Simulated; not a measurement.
**Run report: Ga4AsP3, geometry relaxation (part 1 of 2)**

- system: Ga4AsP3 (8 atoms in the cell)
- method: DFT, PBE, plane waves, PAW, no spin polarisation

The structure was built on a prototype by a generator; it need not be a known phase. Figures and captions count atoms from 1; the log counts them from 0 in places.

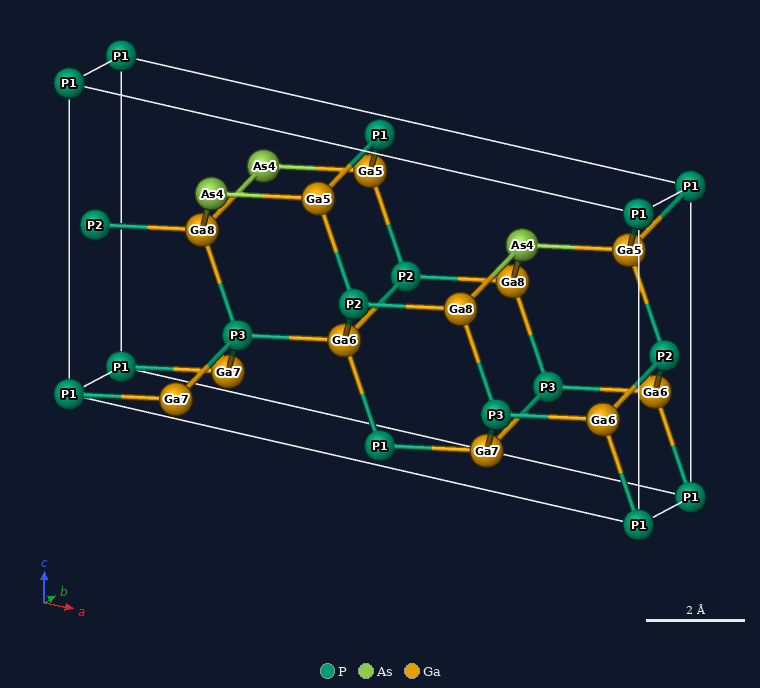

The input geometry (ball-and-stick view of the cell 2 times as large as that of the calculation, set on its symmetry axes, seen slightly off an axis; atoms are numbered from 1 in the order of the input). An atom can appear more than once, as a periodic image.

**Results in brief**

| quantity | value |
| --- | --- |
| outcome | converged |
| space group (tolerance 0.01 Å) | Cm (8) |
| electrons treated | 82 |
| free energy | −22258.4780 eV |
| Fermi energy | 7.587 eV |
| pressure | 0.00 GPa |
| final volume | 172.27 Å³ |
| largest force (length of the vector) at the end | 0.003 eV/Å |
| final cell | a = 6.814 Å, b = 6.814 Å, c = 6.813 Å, α = 99.62°, β = 99.62°, γ = 33.58° |
| hardware | 4 threads of Arm Neoverse V2, 24 GiB of memory available, shared host |
| wall time | 55 s (CPU time 3.6 min) |
| peak memory | 0.71 GiB |

**Input**
```yaml
crystal:
  lattice:
    - [6.1905849647, -1.8665315964, 0.0]
    - [6.1905849647, 1.8665315964, 0.0]
    - [-1.1255609027, 0.0, 6.3671339753]
  atoms:
    - { symbol: P, position: [0.0, 0.0, 0.0] }
    - { symbol: P, position: [0.5, 0.5, 0.5] }
    - { symbol: P, position: [0.75, 0.75, 0.25] }
    - { symbol: As, position: [0.25, 0.25, 0.75] }
    - { symbol: Ga, position: [0.4375, 0.4375, 0.8125] }
    - { symbol: Ga, position: [0.9375, 0.9375, 0.3125] }
    - { symbol: Ga, position: [0.1875, 0.1875, 0.0625] }
    - { symbol: Ga, position: [0.6875, 0.6875, 0.5625] }
kpoints:
  mp_grid: { grid: [6, 6, 4] }
hamiltonian:
  xc: pbe
scf:
  occupations: { method: fermi_dirac, width: 0.02 }
relax:
  f_tol: 0.005
  cell: {}
```

Run as:
```bash
dft run input.yaml --threads 4 --pin off --max-ram 6451MiB --backend cpu --events-out ev --progress --plain --runs-dir out
```

**Output**
```
Engine: dft, aarch64-unknown-linux-gnu
Pseudopotentials: kind: paw
Pseudopotential: P, paw, valence charge 5, recommended cutoff 420 eV (normal), P.paw
Pseudopotential: As, paw, valence charge 15, recommended cutoff 420 eV (normal), As.paw
Pseudopotential: Ga, paw, valence charge 13, recommended cutoff 420 eV (normal), Ga.paw
Functional definition: PBE
  parameter kappa = 0.804
  parameter beta = 0.06672455060314922
  exchange = pbe_x(kappa = kappa, mu = beta*pi^2/3)
  correlation = pbe_c(beta = beta)
Crystal: 8 atoms, lattice volume = 147.143 Å³
Basis set: ecut = 420 eV, 2869 PW (Γ), exchange–correlation on 90×90×90 points (8 copies of the dense FFT grid, shifted against one another)
Bands: 50, of which v1, the nominal top of the filled ones, is band 41 counted from 1 (40 counted from 0)
Symmetry: 2 space group operations
Space group: Cm (ITA 8), of the structure as read, at distance tolerance 5.3e-5 Å
k-points: 47 of 144 (time reversal used)
Non-local potential: P, projectors of the file, l = 0: 2, l = 1: 2, l = 2: 2
Non-local potential: As, projectors of the file, l = 0: 2, l = 1: 2, l = 2: 3, l = 3: 1
Non-local potential: Ga, projectors of the file, l = 0: 2, l = 1: 2, l = 2: 3, l = 3: 1
PAW form: soft (Blöchl's): semilocal exchange-correlation on the pseudo side does not see the compensation charge
PAW one-centre angular grid: P, 110 points (default); XC on 64 Gauss nodes
PAW one-centre angular grid: As, 590 points (default); XC on 64 Gauss nodes
PAW one-centre angular grid: Ga, 590 points (default); XC on 64 Gauss nodes
Initial density: superposition of atomic densities (neutral atoms: chi_scale 0, normalization atom), corrected by the library's trained network
Initial wavefunctions: pseudopotential atomic-orbital guess
Functional: x = pbe(κ = 0.804, μ = 0.2195149727645171), c = pbe(β = 0.06672455060314922)
SCF iter   1: F=—  HF=-22257.281911 eV  |F-HF|=—  |Δ(HF+E_count)|=         —  Δρ=1.39e-3  dr2=3.84e-3  ethr=1.77e-3  ⟨swp⟩=8.0  Hψ=10922  notcnv=0
preconditioner: auto → Resta (q_TF=auto, 2.475 Å⁻¹)  ε∞=4.2  [insulator: Δε(μ)=1.313 eV  Ē_g=14.572 eV  σ=0.020 eV  W_gap=1.00  n_scr=40 (ndim 8)  ℏωp=26.0 eV  f_vac=0.010  D(μ)=0.00/eV (n_scr^D=0)  ε∞_Penn≈4.2]
SCF iter   2: F=—  HF=-22257.278807 eV  |F-HF|=—  |Δ(HF+E_count)|=   3.10e-3  Δρ=7.93e-4  dr2=1.00e-3  ethr=4.68e-6  ⟨swp⟩=3.0  Hψ=3937  notcnv=0  defer=147
SCF iter   3: F=—  HF=-22257.278860 eV  |F-HF|=—  |Δ(HF+E_count)|=   5.31e-5  Δρ=2.13e-4  dr2=7.55e-5  ethr=1.22e-6  ⟨swp⟩=2.8  Hψ=3988  notcnv=0  defer=147
SCF iter   4: F=—  HF=-22257.278862 eV  |F-HF|=—  |Δ(HF+E_count)|=   1.94e-6  Δρ=9.43e-5  dr2=1.99e-5  ethr=9.21e-8  ⟨swp⟩=2.0  Hψ=4122  notcnv=0  defer=147
SCF iter   5: F=—  HF=-22257.278874 eV  |F-HF|=—  |Δ(HF+E_count)|=   1.17e-5  Δρ=4.57e-5  dr2=4.03e-6  ethr=2.42e-8  ⟨swp⟩=2.0  Hψ=3887  notcnv=0  defer=147
SCF iter   6: F=—  HF=-22257.278879 eV  |F-HF|=—  |Δ(HF+E_count)|=   5.30e-6  Δρ=1.40e-5  dr2=4.24e-7  ethr=4.92e-9  ⟨swp⟩=2.0  Hψ=4122  notcnv=0  defer=147
SCF iter   7: F=-22257.278879 eV  HF=-22257.278879 eV  |F-HF|=3.32e-8  |Δ(HF+E_count)|=   6.31e-8  Δρ=4.58e-6  dr2=3.28e-8  ethr=1.22e-10  ⟨swp⟩=5.5  Hψ=8926  notcnv=0
SCF 1 converged in 7 iterations: F = -22257.278879 eV  dr2 = 3.28e-8
  greatest PAW one-centre occupation: 0.999 electrons in one spin orbital (limit 2), on the As atom at site 3 (counted from 0), in its partial waves of l = 2
relax step   1: F+E_penalty+E_count = -22257.27887895 eV  Δ(F+E_penalty+E_count) = +0.000e0 eV  max|allowed force component| = 9.849e-1 eV/Å  Δτ_max = 0.0000 Å  P = +16.538 GPa  Ω = 147.143 Å³  (7 SCF iters, dr2 threshold 1.00e-7 eV, accepted)
Crystal: 8 atoms, lattice volume = 163.949 Å³
Basis set: ecut = 420 eV, 3215 PW (Γ), exchange–correlation on 90×90×90 points (8 copies of the dense FFT grid, shifted against one another)
Initial density: handed on by an earlier stage of this run
Initial wavefunctions: those handed on with the density
iter 1 solved again at ethr=1.06e-4 eV; its pass at ethr=3.10e-3 eV (dr2=8.67e-2 eV) is discarded
SCF iter   1: F=—  HF=-22258.377474 eV  |F-HF|=—  |Δ(HF+E_count)|=         —  Δρ=7.06e-3  dr2=8.75e-2  ethr=1.06e-4  ⟨swp⟩=2.7  Hψ=13519  notcnv=0
preconditioner: auto → Resta (q_TF=auto, 2.431 Å⁻¹)  ε∞=4.0  [insulator: Δε(μ)=1.468 eV  Ē_g=14.164 eV  σ=0.020 eV  W_gap=1.00  n_scr=40 (ndim 8)  ℏωp=24.6 eV  f_vac=0.039  D(μ)=0.00/eV (n_scr^D=0)  ε∞_Penn≈4.0]
SCF iter   2: F=—  HF=-22258.366213 eV  |F-HF|=—  |Δ(HF+E_count)|=   1.13e-2  Δρ=3.90e-3  dr2=2.68e-2  ethr=1.06e-4  ⟨swp⟩=3.1  Hψ=3277  notcnv=0
SCF iter   3: F=—  HF=-22258.368139 eV  |F-HF|=—  |Δ(HF+E_count)|=   1.93e-3  Δρ=9.75e-4  dr2=1.76e-3  ethr=3.27e-5  ⟨swp⟩=4.3  Hψ=4606  notcnv=0
SCF iter   4: F=—  HF=-22258.368553 eV  |F-HF|=—  |Δ(HF+E_count)|=   4.14e-4  Δρ=5.56e-4  dr2=5.56e-4  ethr=2.15e-6  ⟨swp⟩=2.0  Hψ=4701  notcnv=0
SCF iter   5: F=—  HF=-22258.368737 eV  |F-HF|=—  |Δ(HF+E_count)|=   1.84e-4  Δρ=1.65e-4  dr2=5.73e-5  ethr=6.78e-7  ⟨swp⟩=2.0  Hψ=4042  notcnv=0
SCF iter   6: F=—  HF=-22258.368838 eV  |F-HF|=—  |Δ(HF+E_count)|=   1.02e-4  Δρ=4.96e-5  dr2=4.98e-6  ethr=6.99e-8  ⟨swp⟩=2.0  Hψ=4277  notcnv=0
SCF iter   7: F=-22258.368844 eV  HF=-22258.368843 eV  |F-HF|=1.15e-6  |Δ(HF+E_count)|=   4.93e-6  Δρ=2.44e-5  dr2=5.94e-7  ethr=9.76e-10  ⟨swp⟩=6.0  Hψ=10559  notcnv=0
SCF 2 converged in 7 iterations: F = -22258.368844 eV  dr2 = 5.94e-7
relax step   2: F+E_penalty+E_count = -22258.36884429 eV  Δ(F+E_penalty+E_count) = -1.090e0 eV  max|allowed force component| = 1.377e-1 eV/Å  Δτ_max = 0.0554 Å  P = +3.989 GPa  Ω = 163.949 Å³  energy of the carried Pulay correction = -5.067e-3 eV  (7 SCF iters, dr2 threshold 8.00e-7 eV, accepted)
Crystal: 8 atoms, lattice volume = 170.204 Å³
Basis set: ecut = 420 eV, 3361 PW (Γ), exchange–correlation on 90×90×90 points (8 copies of the dense FFT grid, shifted against one another)
iter 1 solved again at ethr=1.01e-5 eV; its pass at ethr=3.10e-3 eV (dr2=8.27e-3 eV) is discarded
SCF iter   1: F=—  HF=-22258.462434 eV  |F-HF|=—  |Δ(HF+E_count)|=         —  Δρ=1.95e-3  dr2=8.42e-3  ethr=1.01e-5  ⟨swp⟩=3.4  Hψ=13344  notcnv=0
preconditioner: auto → Resta (q_TF=auto, 2.416 Å⁻¹)  ε∞=4.0  [insulator: Δε(μ)=1.236 eV  Ē_g=13.996 eV  σ=0.020 eV  W_gap=1.00  n_scr=40 (ndim 8)  ℏωp=24.2 eV  f_vac=0.029  D(μ)=0.00/eV (n_scr^D=0)  ε∞_Penn≈4.0]
SCF iter   2: F=—  HF=-22258.461215 eV  |F-HF|=—  |Δ(HF+E_count)|=   1.22e-3  Δρ=1.12e-3  dr2=2.72e-3  ethr=1.01e-5  ⟨swp⟩=1.9  Hψ=2470  notcnv=0
SCF iter   3: F=—  HF=-22258.461373 eV  |F-HF|=—  |Δ(HF+E_count)|=   1.58e-4  Δρ=2.52e-4  dr2=1.36e-4  ethr=3.32e-6  ⟨swp⟩=2.0  Hψ=3480  notcnv=0
SCF iter   4: F=—  HF=-22258.461490 eV  |F-HF|=—  |Δ(HF+E_count)|=   1.17e-4  Δρ=1.46e-4  dr2=3.44e-5  ethr=1.66e-7  ⟨swp⟩=2.0  Hψ=4042  notcnv=0
SCF iter   5: F=—  HF=-22258.461478 eV  |F-HF|=—  |Δ(HF+E_count)|=   1.13e-5  Δρ=5.59e-5  dr2=7.23e-6  ethr=4.19e-8  ⟨swp⟩=2.9  Hψ=5117  notcnv=0
SCF iter   6: F=—  HF=-22258.461483 eV  |F-HF|=—  |Δ(HF+E_count)|=   4.82e-6  Δρ=2.36e-5  dr2=1.15e-6  ethr=8.82e-9  ⟨swp⟩=2.0  Hψ=4042  notcnv=0
SCF iter   7: F=-22258.461484 eV  HF=-22258.461484 eV  |F-HF|=1.37e-8  |Δ(HF+E_count)|=   5.37e-7  Δρ=5.90e-6  dr2=7.15e-8  ethr=9.76e-10  ⟨swp⟩=5.0  Hψ=8706  notcnv=0
SCF 3 converged in 7 iterations: F = -22258.461484 eV  dr2 = 7.15e-8
relax step   3: F+E_penalty+E_count = -22258.46148380 eV  Δ(F+E_penalty+E_count) = -9.264e-2 eV  max|allowed force component| = 5.342e-2 eV/Å  Δτ_max = 0.0106 Å  P = +0.831 GPa  Ω = 170.204 Å³  energy of the carried Pulay correction = -6.817e-3 eV  (7 SCF iters, dr2 threshold 8.00e-7 eV, accepted)
Crystal: 8 atoms, lattice volume = 171.942 Å³
Basis set: ecut = 420 eV, 3385 PW (Γ), exchange–correlation on 90×90×90 points (8 copies of the dense FFT grid, shifted against one another)
iter 1 solved again at ethr=1.03e-6 eV; its pass at ethr=3.10e-3 eV (dr2=8.46e-4 eV) is discarded
SCF iter   1: F=—  HF=-22258.466247 eV  |F-HF|=—  |Δ(HF+E_count)|=         —  Δρ=5.79e-4  dr2=6.43e-4  ethr=1.03e-6  ⟨swp⟩=4.0  Hψ=12919  notcnv=0
preconditioner: auto → Resta (q_TF=auto, 2.412 Å⁻¹)  ε∞=4.0  [insulator: Δε(μ)=1.162 eV  Ē_g=13.957 eV  σ=0.020 eV  W_gap=1.00  n_scr=40 (ndim 8)  ℏωp=24.0 eV  f_vac=0.025  D(μ)=0.00/eV (n_scr^D=0)  ε∞_Penn≈4.0]
SCF iter   2: F=—  HF=-22258.466139 eV  |F-HF|=—  |Δ(HF+E_count)|=   1.07e-4  Δρ=3.22e-4  dr2=1.97e-4  ethr=7.84e-7  ⟨swp⟩=1.6  Hψ=2468  notcnv=0
SCF iter   3: F=—  HF=-22258.466144 eV  |F-HF|=—  |Δ(HF+E_count)|=   4.94e-6  Δρ=6.64e-5  dr2=1.06e-5  ethr=2.40e-7  ⟨swp⟩=2.0  Hψ=3020  notcnv=0
SCF iter   4: F=—  HF=-22258.466153 eV  |F-HF|=—  |Δ(HF+E_count)|=   8.96e-6  Δρ=4.36e-5  dr2=2.92e-6  ethr=1.29e-8  ⟨swp⟩=2.0  Hψ=4277  notcnv=0
SCF iter   5: F=-22258.466152 eV  HF=-22258.466152 eV  |F-HF|=6.66e-7  |Δ(HF+E_count)|=   1.55e-6  Δρ=1.54e-5  dr2=3.62e-7  ethr=9.76e-10  ⟨swp⟩=3.4  Hψ=10718  notcnv=0
SCF 4 converged in 5 iterations: F = -22258.466152 eV  dr2 = 3.62e-7
relax step   4: F+E_penalty+E_count = -22258.46615227 eV  Δ(F+E_penalty+E_count) = -4.668e-3 eV  max|allowed force component| = 6.915e-3 eV/Å  Δτ_max = 0.0050 Å  P = +0.056 GPa  Ω = 171.942 Å³  energy of the carried Pulay correction = -7.291e-3 eV  (5 SCF iters, dr2 threshold 8.00e-7 eV, accepted)
Crystal: 8 atoms, lattice volume = 172.086 Å³
iter 1 solved again at ethr=2.50e-8 eV; its pass at ethr=3.10e-3 eV (dr2=2.05e-5 eV) is discarded
SCF iter   1: F=—  HF=-22258.466190 eV  |F-HF|=—  |Δ(HF+E_count)|=         —  Δρ=1.42e-4  dr2=2.15e-5  ethr=2.50e-8  ⟨swp⟩=3.0  Hψ=12459  notcnv=0
preconditioner: auto → Resta (q_TF=auto, 2.411 Å⁻¹)  ε∞=4.0  [insulator: Δε(μ)=1.149 eV  Ē_g=13.954 eV  σ=0.020 eV  W_gap=1.00  n_scr=40 (ndim 8)  ℏωp=24.0 eV  f_vac=0.024  D(μ)=0.00/eV (n_scr^D=0)  ε∞_Penn≈4.0]
SCF iter   2: F=—  HF=-22258.466174 eV  |F-HF|=—  |Δ(HF+E_count)|=   1.52e-5  Δρ=7.48e-5  dr2=6.34e-6  ethr=2.50e-8  ⟨swp⟩=1.3  Hψ=2374  notcnv=0
SCF iter   3: F=—  HF=-22258.466171 eV  |F-HF|=—  |Δ(HF+E_count)|=   3.84e-6  Δρ=1.22e-5  dr2=2.74e-7  ethr=7.73e-9  ⟨swp⟩=2.0  Hψ=3210  notcnv=0
SCF iter   4: F=—  HF=-22258.466171 eV  |F-HF|=—  |Δ(HF+E_count)|=   1.35e-7  Δρ=8.02e-6  dr2=1.01e-7  ethr=3.34e-10  ⟨swp⟩=3.0  Hψ=4274  notcnv=0
SCF iter   5: F=-22258.466171 eV  HF=-22258.466171 eV  |F-HF|=1.24e-8  |Δ(HF+E_count)|=   3.32e-8  Δρ=2.68e-6  dr2=1.49e-8  ethr=2.11e-11  ⟨swp⟩=3.6  Hψ=10521  notcnv=0
SCF 5 converged in 5 iterations: F = -22258.466171 eV  dr2 = 1.49e-8
relax step   5: F+E_penalty+E_count = -22258.46617065 eV  Δ(F+E_penalty+E_count) = -1.837e-5 eV  max|allowed force component| = 3.913e-3 eV/Å  Δτ_max = 0.0016 Å  P = -0.006 GPa  Ω = 172.086 Å³  energy of the carried Pulay correction = -7.330e-3 eV  (5 SCF iters, dr2 threshold 1.73e-8 eV, accepted)
Basis set: ecut = 420 eV, 3385 PW (Γ), exchange–correlation on 96×96×96 points (8 copies of the dense FFT grid, shifted against one another)
Initial wavefunctions: pseudopotential atomic-orbital guess (no wavefunctions were taken with the density)
iter 1 solved again at ethr=8.39e-7 eV; its pass at ethr=3.10e-3 eV (dr2=6.88e-4 eV) is discarded
SCF iter   1: F=—  HF=-22258.437339 eV  |F-HF|=—  |Δ(HF+E_count)|=         —  Δρ=1.29e-3  dr2=9.20e-5  ethr=8.39e-7  ⟨swp⟩=3.3  Hψ=15316  notcnv=0
preconditioner: auto → Resta (q_TF=auto, 2.411 Å⁻¹)  ε∞=4.0  [insulator: Δε(μ)=1.150 eV  Ē_g=13.957 eV  σ=0.020 eV  W_gap=1.00  n_scr=40 (ndim 8)  ℏωp=24.0 eV  f_vac=0.024  D(μ)=0.00/eV (n_scr^D=0)  ε∞_Penn≈4.0]
SCF iter   2: F=—  HF=-22258.467561 eV  |F-HF|=—  |Δ(HF+E_count)|=   3.02e-2  Δρ=6.55e-4  dr2=1.97e-5  ethr=1.12e-7  ⟨swp⟩=2.0  Hψ=3474  notcnv=0
SCF iter   3: F=—  HF=-22258.477671 eV  |F-HF|=—  |Δ(HF+E_count)|=   1.01e-2  Δρ=1.01e-4  dr2=1.09e-6  ethr=2.41e-8  ⟨swp⟩=2.1  Hψ=3108  notcnv=0
SCF iter   4: F=—  HF=-22258.477925 eV  |F-HF|=—  |Δ(HF+E_count)|=   2.54e-4  Δρ=1.55e-5  dr2=2.39e-7  ethr=1.33e-9  ⟨swp⟩=2.0  Hψ=4277  notcnv=0
SCF iter   5: F=—  HF=-22258.477925 eV  |F-HF|=—  |Δ(HF+E_count)|=   6.97e-7  Δρ=4.73e-6  dr2=5.73e-8  ethr=2.91e-10  ⟨swp⟩=2.0  Hψ=4042  notcnv=0
SCF iter   6: F=—  HF=-22258.477926 eV  |F-HF|=—  |Δ(HF+E_count)|=   1.38e-7  Δρ=1.79e-6  dr2=9.34e-9  ethr=6.99e-11  ⟨swp⟩=2.0  Hψ=3108  notcnv=0
SCF iter   7: F=—  HF=-22258.477926 eV  |F-HF|=—  |Δ(HF+E_count)|=   2.00e-8  Δρ=4.90e-7  dr2=6.73e-10  ethr=1.14e-11  ⟨swp⟩=2.0  Hψ=4317  notcnv=0
SCF iter   8: F=-22258.477926 eV  HF=-22258.477926 eV  |F-HF|=1.46e-10  |Δ(HF+E_count)|=   1.30e-9  Δρ=1.87e-7  dr2=3.08e-11  ethr=1.00e-12  ⟨swp⟩=4.0  Hψ=11134  notcnv=0
SCF 6 converged in 8 iterations: F = -22258.477926 eV  dr2 = 3.08e-11
relax step   6: F+E_penalty+E_count = -22258.47792566 eV  Δ(F+E_penalty+E_count) = -1.176e-2 eV  max|allowed force component| = 3.938e-3 eV/Å  Δτ_max = 0.0000 Å  P = +0.076 GPa  Ω = 172.086 Å³  stress off target by 9.64e-2 GPa  SCF on the basis re-selected at this cell (its energy is not comparable with the rows above)  (8 SCF iters)
basis re-selected at this cell: Δ(F+E_penalty+E_count) = -1.176e-2 eV, ΔP = +0.081 GPa vs the last step (what re-selecting the basis moved, of the pressure what is left beyond the Pulay correction that the steps carried, after the strain that the cell walked since its last selection, with what the two solves' SCF thresholds leave and, on support functions, any second-order correction that the steps lacked; it is no measure of the basis error at this ecutwfc). The dense FFT grid was sized anew with the basis: this SCF ran on 48×48×48 points, the steps before it on 45×45×45, so part of this shift can come from that change (see relax.cell in the input reference). This SCF's stress stands 9.64e-2 GPa from its target on what of the cell is left free (relax.cell.stress_tol is 5.00e-2 GPa) and its largest allowed force component is 3.94e-3 eV/Å (relax.f_tol is 5.00e-3 eV/Å): not within both, so this SCF does not close the relaxation
Crystal: 8 atoms, lattice volume = 172.270 Å³
iter 1 solved again at ethr=8.79e-9 eV; its pass at ethr=3.10e-3 eV (dr2=7.21e-6 eV) is discarded
```
